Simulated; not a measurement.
# CH3 on Al(100), bridge start, 2x2 cell: work function, bands and core levels, part 2 of 4

Aim: how the adsorbate changes the work function, the valence spectrum and the core levels in CH3 on Al(100), bridge start, 2x2 cell.

DFT, PBE, plane-wave PAW, default files, scalar-relativistic.

So far, work function, upper face (eV): step 2 (the clean face) 4.27.

**3. Relaxation**

System of this step: Al20H3C. The cell holds 24 atoms: 3 H, 1 C and 20 Al. Cell: a = 5.713 Å, b = 5.713 Å, c = 24.990 Å, α = 90.0°, β = 90.0°, γ = 90.0°. It derives from Al. How the cell was made: adsorbate; added: CH3; site: bridge; coverage 0.25 monolayer; cell: 2x2; on one face. Regions: ad, 4 atoms (3 H and 1 C); L1, 4 atoms (4 Al); L2, 4 atoms (4 Al); L3, 4 atoms (4 Al); rest, 8 atoms (8 Al). Vacuum lies along c.

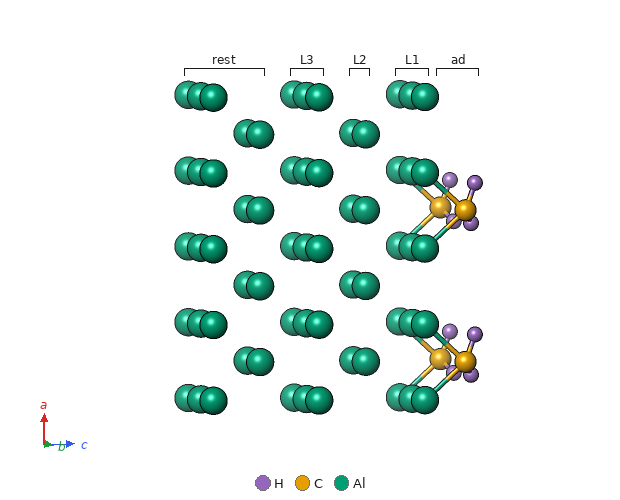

The cell of this step (hydrogen purple, carbon orange, aluminium teal). Bonds to atoms that aren't drawn are left out. 2×1×1 cells are drawn. Some periodic images of atoms are drawn too.

The cut or typed positions aren't at rest, and spectra shift with geometry, so the relaxation comes first. 12 atoms are held to stand for the bulk. A dipole correction cancels the field between unlike faces.

input.yaml

```yaml
crystal:
  lattice:
    - [5.713422792, 0.0, 0.0]
    - [0.0, 5.713422792, 0.0]
    - [0.0, 0.0, 24.99]
  atoms:
    - { symbol: H, position: [0.432464352, 0.0, 0.699879952] }
    - { symbol: H, position: [0.163298326, 0.155773524, 0.699879952] }
    - { symbol: H, position: [0.16338419, 0.844226476, 0.699879952] }
    - { symbol: C, position: [0.251739806, 0.0, 0.68547419] }
    - { symbol: Al, position: [0.0, 0.0, 0.62344938] }
    - { symbol: Al, position: [0.5, 0.0, 0.62344938] }
    - { symbol: Al, position: [0.0, 0.5, 0.62344938] }
    - { symbol: Al, position: [0.5, 0.5, 0.62344938] }
    - { symbol: Al, position: [0.25, 0.25, 0.542617047] }
    - { symbol: Al, position: [0.75, 0.25, 0.542617047] }
    - { symbol: Al, position: [0.25, 0.75, 0.542617047] }
    - { symbol: Al, position: [0.75, 0.75, 0.542617047] }
    - { symbol: Al, position: [0.0, 0.0, 0.461784714] }
    - { symbol: Al, position: [0.5, 0.0, 0.461784714] }
    - { symbol: Al, position: [0.0, 0.5, 0.461784714] }
    - { symbol: Al, position: [0.5, 0.5, 0.461784714] }
    - { symbol: Al, position: [0.25, 0.25, 0.380952381] }
    - { symbol: Al, position: [0.75, 0.25, 0.380952381] }
    - { symbol: Al, position: [0.25, 0.75, 0.380952381] }
    - { symbol: Al, position: [0.75, 0.75, 0.380952381] }
    - { symbol: Al, position: [0.0, 0.0, 0.300120048] }
    - { symbol: Al, position: [0.5, 0.0, 0.300120048] }
    - { symbol: Al, position: [0.0, 0.5, 0.300120048] }
    - { symbol: Al, position: [0.5, 0.5, 0.300120048] }
kpoints:
  mp_grid: { grid: [6, 6, 1] }
scf:
  occupations: { method: fermi_dirac, width: 0.05 }
  n_extra_bands: 18
hamiltonian:
  xc: pbe
  pseudopotentials: { kind: paw }
output:
  forces: true
  write_potential: true
  volumetric_format: []
efield:
  axis: 3
  dipole_correction: true
relax:
  f_tol: 0.03
  max_steps: 45
  constraints: [{ sites: [12, 13, 14, 15, 16, 17, 18, 19, 20, 21, 22, 23] }]
```

The run is started by

```console
dft run input.yaml --threads 4 --pin off --max-ram 12288MiB --backend cpu --events-out ev --progress --plain --runs-dir out
```

Numbers of over 12 decimals in the logs are rounded to 6 here.

Log:

```text
[...]
Crystal: 24 atoms, lattice volume = 815.754 Å³
Basis set: ecut = 420 eV, 16055 PW (Γ), exchange–correlation on 80×80×360 points (8 copies of the dense FFT grid, shifted against one another)
Bands: 52, of which v1, the nominal top of the filled ones, is band 34 counted from 1 (33 counted from 0)
Symmetry: 1 space group operations
[...]
k-points: 20 of 36 (time reversal used)
[...]
SCF iter   1: F=—  HF=-11044.572573 eV  |F-HF|=—  |Δ(HF+E_count)|=         —  Δρ=1.89e-3  dr2=1.30e-1  ethr=1.77e-3  p=0.066 e·Å  D=1.46e-2 V/Å  ΔV_dip=-0.37 eV  dr2_dipole=4.20e-2  V_vac-E_F(+/−)=3.83/4.20 eV  ⟨swp⟩=9.7  Hψ=6361  notcnv=0  defer=52
[...]
SCF iter   6: F=-11044.561039 eV  HF=-11044.561039 eV  |F-HF|=4.84e-7  |Δ(HF+E_count)|=   1.27e-6  Δρ=5.53e-6  dr2=9.29e-7  ethr=2.64e-8  p=0.137 e·Å  D=3.04e-2 V/Å  ΔV_dip=-0.76 eV  dr2_dipole=7.58e-8  V_vac-E_F(+/−)=3.57/4.33 eV  ⟨swp⟩=11.2  Hψ=8785  notcnv=0
SCF 1 converged in 6 iterations: F = -11044.561039 eV  dr2 = 9.29e-7
[...]
relax step   1: F+E_penalty+E_count = -11044.56103896 eV  Δ(F+E_penalty+E_count) = +0.000e0 eV  max|allowed force component| = 9.488e-1 eV/Å  Δτ_max = 0.0000 Å  (6 SCF iters, dr2 threshold 2.25e-5 eV, accepted)
[...]
SCF iter   5: F=-11044.802104 eV  HF=-11044.802106 eV  |F-HF|=2.47e-6  |Δ(HF+E_count)|=   6.47e-6  Δρ=2.01e-5  dr2=6.02e-6  ethr=8.40e-8  p=0.150 e·Å  D=3.33e-2 V/Å  ΔV_dip=-0.83 eV  dr2_dipole=1.20e-6  V_vac-E_F(+/−)=3.50/4.33 eV  ⟨swp⟩=13.8  Hψ=10180  notcnv=0
SCF 2 converged in 5 iterations: F = -11044.802104 eV  dr2 = 6.02e-6
[...]
relax step   2: F+E_penalty+E_count = -11044.80210363 eV  Δ(F+E_penalty+E_count) = -2.411e-1 eV  max|allowed force component| = 4.398e-1 eV/Å  Δτ_max = 0.1943 Å  (5 SCF iters, dr2 threshold 5.63e-5 eV, accepted)
[...]
SCF iter   6: F=-11044.871330 eV  HF=-11044.871330 eV  |F-HF|=5.52e-7  |Δ(HF+E_count)|=   1.82e-6  Δρ=6.43e-6  dr2=1.08e-6  ethr=1.80e-8  p=0.141 e·Å  D=3.13e-2 V/Å  ΔV_dip=-0.78 eV  dr2_dipole=2.42e-7  V_vac-E_F(+/−)=3.54/4.32 eV  ⟨swp⟩=13.0  Hψ=8833  notcnv=0
SCF 3 converged in 6 iterations: F = -11044.871330 eV  dr2 = 1.08e-6
  Residual-converged pass: ⟨swp⟩=1.0  Hψ=1120  notcnv=0  max |occ|·‖R‖ = 7.1e-9 eV (tolerance 1.0e-8 eV)  dr2=1.08e-6  dr2_onsite=5.91e-9  max |Δocc| = 8.0e-11
[...]
relax step   3: F+E_penalty+E_count = -11044.87132992 eV  Δ(F+E_penalty+E_count) = -6.923e-2 eV  max|allowed force component| = 3.097e-1 eV/Å  Δτ_max = 0.1701 Å  (6 SCF iters, dr2 threshold 1.21e-5 eV, accepted)
[... from here on, the SCF cycles and remarks between the steps are left out ...]
relax step   4: F+E_penalty+E_count = -11044.89286975 eV  Δ(F+E_penalty+E_count) = -2.154e-2 eV  max|allowed force component| = 1.755e-1 eV/Å  Δτ_max = 0.1643 Å  (5 SCF iters, dr2 threshold 2.06e-5 eV, accepted)
relax step   5: F+E_penalty+E_count = -11044.90811229 eV  Δ(F+E_penalty+E_count) = -1.524e-2 eV  max|allowed force component| = 2.128e-1 eV/Å  Δτ_max = 0.0491 Å  (4 SCF iters, dr2 threshold 9.90e-6 eV, accepted)
relax step   6: F+E_penalty+E_count = -11044.98178448 eV  Δ(F+E_penalty+E_count) = -7.367e-2 eV  max|allowed force component| = 5.824e-1 eV/Å  Δτ_max = 0.1987 Å  (6 SCF iters, dr2 threshold 1.45e-5 eV, accepted)
relax step   7: F+E_penalty+E_count = -11045.08483140 eV  Δ(F+E_penalty+E_count) = -1.030e-1 eV  max|allowed force component| = 7.474e-1 eV/Å  Δτ_max = 0.1951 Å  (5 SCF iters, dr2 threshold 1.00e-4 eV, accepted)
relax step   8: F+E_penalty+E_count = -11045.17223605 eV  Δ(F+E_penalty+E_count) = -8.740e-2 eV  max|allowed force component| = 5.552e-1 eV/Å  Δτ_max = 0.2000 Å  (5 SCF iters, dr2 threshold 1.00e-4 eV, accepted)
relax step   9: F+E_penalty+E_count = -11045.21671483 eV  Δ(F+E_penalty+E_count) = -4.448e-2 eV  max|allowed force component| = 2.355e-1 eV/Å  Δτ_max = 0.1954 Å  (5 SCF iters, dr2 threshold 1.00e-4 eV, accepted)
relax step  10: F+E_penalty+E_count = -11045.23993537 eV  Δ(F+E_penalty+E_count) = -2.322e-2 eV  max|allowed force component| = 3.281e-2 eV/Å  Δτ_max = 0.2000 Å  (5 SCF iters, dr2 threshold 9.98e-6 eV, accepted)
relax step  11: F+E_penalty+E_count = -11045.24166872 eV  Δ(F+E_penalty+E_count) = -1.733e-3 eV  max|allowed force component| = 1.317e-1 eV/Å  Δτ_max = 0.1948 Å  (7 SCF iters, accepted)
relax step  12: F+E_penalty+E_count = -11045.24801056 eV  Δ(F+E_penalty+E_count) = -6.342e-3 eV  max|allowed force component| = 2.061e-1 eV/Å  Δτ_max = 0.1106 Å  (5 SCF iters, dr2 threshold 1.08e-6 eV, accepted)
relax step  13: F+E_penalty+E_count = -11045.25125206 eV  Δ(F+E_penalty+E_count) = -3.242e-3 eV  max|allowed force component| = 1.337e-2 eV/Å  Δτ_max = 0.0347 Å  (4 SCF iters, dr2 threshold 4.25e-5 eV, accepted)
[...]
SCF iter   3: F=-11045.251256 eV  HF=-11045.251256 eV  |F-HF|=3.56e-8  |Δ(HF+E_count)|=   9.31e-7  Δρ=1.85e-6  dr2=4.40e-8  ethr=1.49e-10  p=0.008 e·Å  D=1.72e-3 V/Å  ΔV_dip=-0.04 eV  dr2_dipole=7.37e-9  V_vac-E_F(+/−)=4.26/4.30 eV  ⟨swp⟩=10.2  Hψ=8111  notcnv=0
SCF 14 converged in 3 iterations: F = -11045.251256 eV  dr2 = 4.40e-8
relax step  14: F+E_penalty+E_count = -11045.25125572 eV  Δ(F+E_penalty+E_count) = -3.656e-6 eV  max|allowed force component| = 1.290e-2 eV/Å  Δτ_max = 0.0000 Å  (3 SCF iters, accepted)
NSCF: frozen V_eff on 20 k-points
[...]
WARN: The output density's exchange-correlation potential varies sharply where the density is thin. Do not read a vacuum level from v_tot or v_xc, or from such a field of the output density. On a cell that repeats whose density bears no net charge and no dipole along the vacuum's axis use v_es (v_loc + v_h of the components); under efield.dipole_correction with no amplitude use v_es + v_field, which holds any externa [...]
SCF converged after 3 iterations
Free energy (F): -11045.251256 eV
[...]
Internal energy: -11045.169547 eV  (E = F + TS)
E sigma→0 (E₀):  -11045.210401 eV
Entropy (-TS):   -0.081709 eV (-3.405 meV/atom)
Fermi energy:    0.871007 eV
Dipole field:    D = 0.001779 V/Å  (p = 0.008020 e·Å, saw-weighted, corrected)
Work function:   Φ+ = 4.2577 eV   Φ− = 4.3021 eV
[...]
--- Forces (eV/Å), atoms counted from 1 ---
  atom   1  H      0.00078120     0.00001102     0.00380853
  atom   2  H      0.00665241     0.00048772     0.00132370
  atom   3  H      0.00663799    -0.00048707     0.00131703
  atom   4  C     -0.01290477    -0.00000289    -0.00338873
  atom   5  Al     0.00867228     0.00000149    -0.00052360
  atom   6  Al    -0.00431804     0.00000139    -0.00823506
  atom   7  Al     0.00410684     0.00000166     0.00362245
  atom   8  Al    -0.00201410    -0.00000100    -0.00126352
  atom   9  Al     0.00044253    -0.00139018    -0.00255874
  atom  10  Al     0.00138715     0.00003824    -0.00067625
  atom  11  Al     0.00043751     0.00139215    -0.00256055
  atom  12  Al     0.00139380    -0.00003746    -0.00068188
  atom  13  Al     0.01219362    -0.00000637    -0.03107790
  atom  14  Al    -0.00917054    -0.00000571     0.05727076
  atom  15  Al    -0.00066918    -0.00000070    -0.05195586
  atom  16  Al    -0.00465579    -0.00000089    -0.03176053
  atom  17  Al     0.01159710    -0.01976797     0.11656245
  atom  18  Al    -0.01620205    -0.00770031     0.11690931
  atom  19  Al     0.01159880     0.01976847     0.11656232
  atom  20  Al    -0.01620361     0.00770055     0.11690939
  atom  21  Al     0.00128164     0.00000100    -0.08426896
  atom  22  Al    -0.00371459    -0.00000083    -0.09034583
  atom  23  Al    -0.00574892    -0.00000038    -0.14021471
  atom  24  Al     0.00836761     0.00000029    -0.08469219
  max |Σ_I F_I| component: 8.16e-5 eV/Å
--- Band table (eV; the first three rows and the last of 20) ---
  k-point 0: bands = [... 30 lower, -0.2924, -0.2888, 0.3724, 0.5664, 0.5665, 0.7976, 0.9117, 1.4427, ... 14 higher]
  k-point 1: bands = [... 30 lower, -0.1270, 0.2296, 0.5228, 0.6645, 0.7372, 1.3100, 1.3636, 1.6741, ... 14 higher]
  k-point 2: bands = [... 30 lower, -0.0651, 0.3194, 0.6118, 0.8704, 1.0406, 1.7472, 2.1098, 2.2037, ... 14 higher]
  k-point 19: bands = [... 30 lower, 1.0339, 1.1700, 1.1805, 1.2685, 1.2687, 1.7643, 1.8448, 1.8455, ... 14 higher]
--- Relaxed structure (14 steps of the walk, 14 accepted, 0 SCFs on fresh bases) ---
  F+E_penalty+E_count = -11045.25125572 eV   max|allowed force component| = 1.290e-2 eV/Å
  atoms:
    - { symbol: H, position: [0.660864, 1.1107707156057477e-5, 0.726499] }
    - { symbol: H, position: [0.389842, 0.156389, 0.724071] }
    - { symbol: H, position: [0.389864, 0.843595, 0.724072] }
    - { symbol: C, position: [0.482878, -1.4235829437490002e-6, 0.709843] }
    - { symbol: Al, position: [-0.00355945, -1.2330068384743473e-6, 0.620678] }
    - { symbol: Al, position: [0.497513, -9.487262887858381e-7, 0.629087] }
    - { symbol: Al, position: [-0.000703125, 0.499999, 0.624691] }
    - { symbol: Al, position: [0.500779, 0.499999, 0.620690] }
    - { symbol: Al, position: [0.250389, 0.248870, 0.542945] }
    - { symbol: Al, position: [0.748376, 0.249182, 0.542613] }
    - { symbol: Al, position: [0.250389, 0.751128, 0.542945] }
    - { symbol: Al, position: [0.748376, 0.750817, 0.542613] }
    - { symbol: Al, position: [0.0, 0.0, 0.461785] }
    - { symbol: Al, position: [0.5, 0.0, 0.461785] }
    - { symbol: Al, position: [0.0, 0.5, 0.461785] }
    - { symbol: Al, position: [0.5, 0.5, 0.461785] }
    - { symbol: Al, position: [0.25, 0.25, 0.380952381] }
    - { symbol: Al, position: [0.750000, 0.25, 0.380952381] }
    - { symbol: Al, position: [0.25, 0.750000, 0.380952381] }
    - { symbol: Al, position: [0.750000, 0.750000, 0.380952381] }
    - { symbol: Al, position: [0.0, 0.0, 0.300120] }
    - { symbol: Al, position: [0.5, 0.0, 0.300120] }
    - { symbol: Al, position: [0.0, 0.5, 0.300120] }
    - { symbol: Al, position: [0.5, 0.5, 0.300120] }
```

Wall time 4.2 min (4 threads of Arm Neoverse V1, shared host); peak memory 1.6 GiB; 16 min of CPU time.

The steps of the relaxation:

```tsv
step	energy less that of the first step (eV)	largest force component (eV/Å)
1	0.0000	0.9488
2	-0.2411	0.4398
3	-0.3103	0.3097
4	-0.3318	0.1755
5	-0.3471	0.2128
6	-0.4207	0.5824
7	-0.5238	0.7474
8	-0.6112	0.5552
9	-0.6557	0.2355
10	-0.6789	0.0328
11	-0.6806	0.1317
12	-0.6870	0.2061
13	-0.6902	0.0134
14	-0.6902	0.0129
```

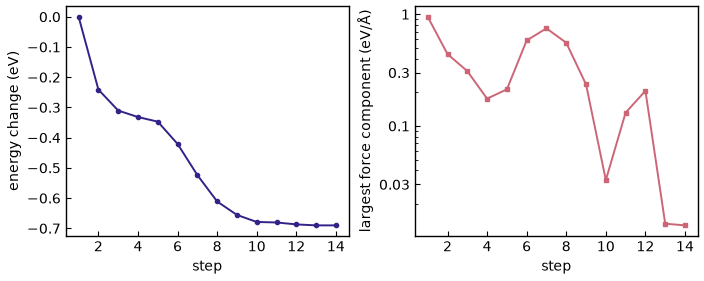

Energy and largest force along the relaxation.

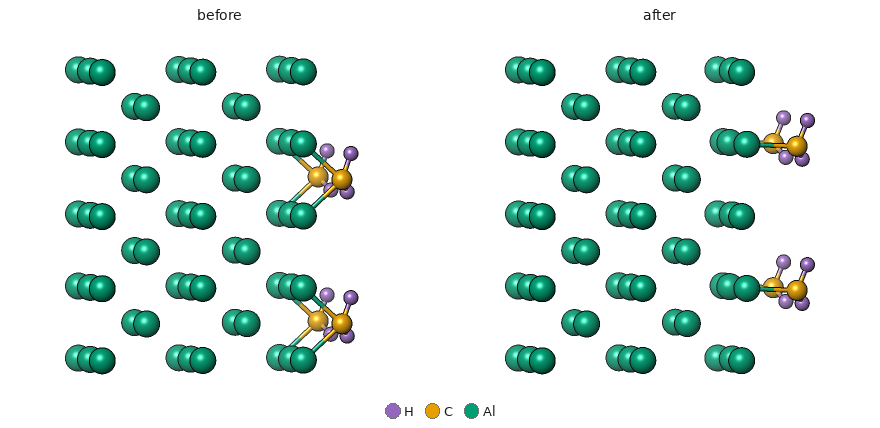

Before and after, at one scale. Bonds to atoms that aren't drawn are left out.

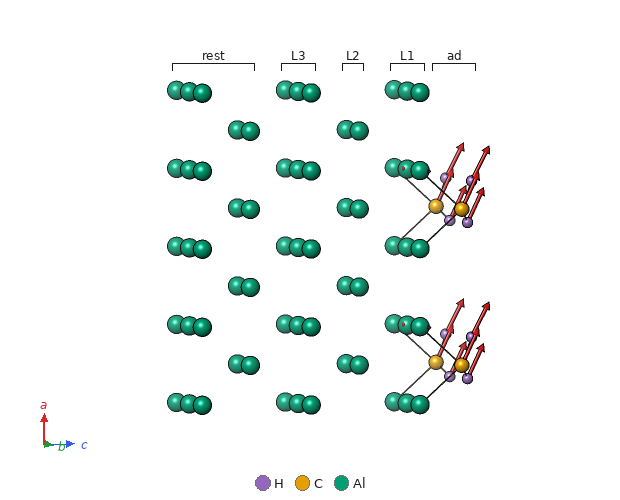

Displacements in the relaxation, scaled; the longest in the cell stands for 1.46 Å. Bonds to atoms that aren't drawn are left out. 2×1×1 cells are drawn. Some periodic images of atoms are drawn too.

The atoms that moved most (Å):

```tsv
atom	dx	dy	dz	length
H1	1.305	0.000	0.665	1.465
C4	1.321	0.000	0.609	1.454
H2	1.294	0.004	0.605	1.429
H3	1.294	-0.004	0.605	1.428
Al6	-0.014	0.000	0.141	0.142
Al5	-0.020	0.000	-0.069	0.072
Al8	0.004	0.000	-0.069	0.069
Al7	-0.004	0.000	0.031	0.031
```

Final coordinates:

```cif
data_structure
_symmetry_space_group_name_H-M 'P 1'
_symmetry_Int_Tables_number 1
_cell_length_a 5.7134
_cell_length_b 5.7134
_cell_length_c 24.9900
_cell_angle_alpha 90.000
_cell_angle_beta 90.000
_cell_angle_gamma 90.000
_cell_volume 815.75
loop_
_atom_site_label
_atom_site_type_symbol
_atom_site_fract_x
_atom_site_fract_y
_atom_site_fract_z
_atom_site_occupancy
H1 H 0.66086 0.00001 0.72650 1
H2 H 0.38984 0.15639 0.72407 1
H3 H 0.38986 0.84359 0.72407 1
C4 C 0.48288 0.00000 0.70984 1
Al5 Al 0.99644 0.00000 0.62068 1
Al6 Al 0.49751 0.00000 0.62909 1
Al7 Al 0.99930 0.50000 0.62469 1
Al8 Al 0.50078 0.50000 0.62069 1
Al9 Al 0.25039 0.24887 0.54294 1
Al10 Al 0.74838 0.24918 0.54261 1
Al11 Al 0.25039 0.75113 0.54294 1
Al12 Al 0.74838 0.75082 0.54261 1
Al13 Al 0.00000 0.00000 0.46178 1
Al14 Al 0.50000 0.00000 0.46178 1
Al15 Al 0.00000 0.50000 0.46178 1
Al16 Al 0.50000 0.50000 0.46178 1
Al17 Al 0.25000 0.25000 0.38095 1
Al18 Al 0.75000 0.25000 0.38095 1
Al19 Al 0.25000 0.75000 0.38095 1
Al20 Al 0.75000 0.75000 0.38095 1
Al21 Al 0.00000 0.00000 0.30012 1
Al22 Al 0.50000 0.00000 0.30012 1
Al23 Al 0.00000 0.50000 0.30012 1
Al24 Al 0.50000 0.50000 0.30012 1
```

Numbers from this step:

```
free energy               : -11045.2513 eV
energy at zero smearing   : -11045.2104 eV
smearing term TS          : 0.08171 eV
Fermi energy              : 0.8710 eV
symmetry operations       : 1
work function, upper face : 4.258 eV
work function, lower face : 4.301 eV
```

The relaxation ends 29 meV an atom lower, with a largest force component of 0.013 eV/Å on the free atoms. For the work function, upper face, step 2 gave 4.27 eV; this run, with 24 atoms, gives 4.26 eV.

(Part 2 of 4 ends here.)

[Logs are printed without paths, hosts, clocks, repeated set-up lines and the standing remarks that a program may print on its own settings, such as how far it seeks lower states.]

[Hosts, paths, dates, database ids (printed as entryN), source tags and the programs' standing remarks are cut or masked in the printed files.]

[Maps of the electrostatic potential energy from the program leave out the sawtooth potential of an applied field or a dipole correction, so their vacuum need not be flat; work functions include it.]
